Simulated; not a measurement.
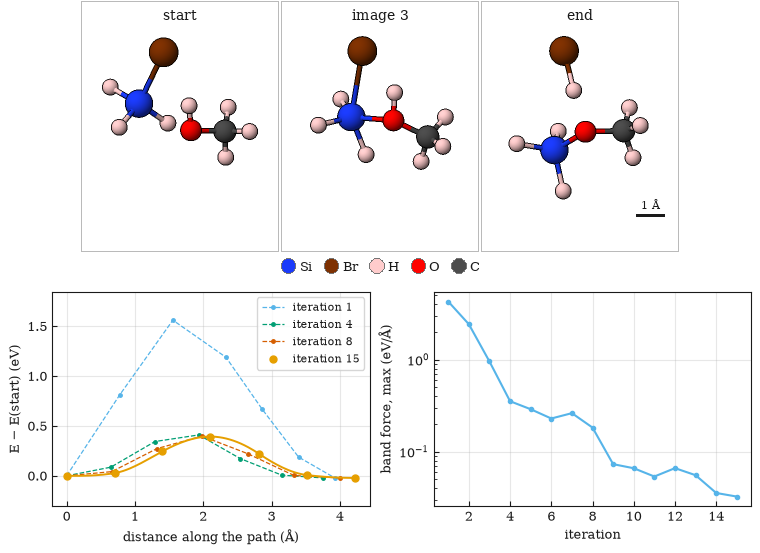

A nudged-elastic-band calculation for CH₇BrOSi, made up of SiH₃Br and CH4O. Images are numbered from 0 (start) to 6 (end). The plot follows the band through its iterations. Style: ball-and-stick. Shown from a free direction.

Computed with RKS LDA/def2-SVP. Set-up: 5 movable images; climbing image; force threshold 0.05 eV/Å; iteration limit 60; starting path through a guess of the saddle point.

> Did the band converge, and can the barrier be trusted?

The result is final at these settings. The band converged in 15 iterations. The largest component of the band force went from 4.3 to 0.032 eV/Å. The climbing image converged on the top of the path. Its vibrational analysis gives one imaginary mode (219i cm⁻¹), as a transition state must have. The first iteration put the highest image at 1.56 eV. Forward barrier 0.39 eV, backward barrier 0.41 eV, with image 3 at the top; the reaction energy is −0.02 eV.

Limits of the set-up: the start holds two separate molecules, 2.4 Å apart at their closest, whose relative position is a soft coordinate and is computed without a dispersion correction.

Wall time of the runs: LDA/def2-SVP vibrational analysis, 66 s; LDA/def2-SVP path search (11 atoms), 1.8 min. They ran on 2 threads of Arm Neoverse V1. Each time covers all that its run computed. The hosts were shared, and the program was a development build.
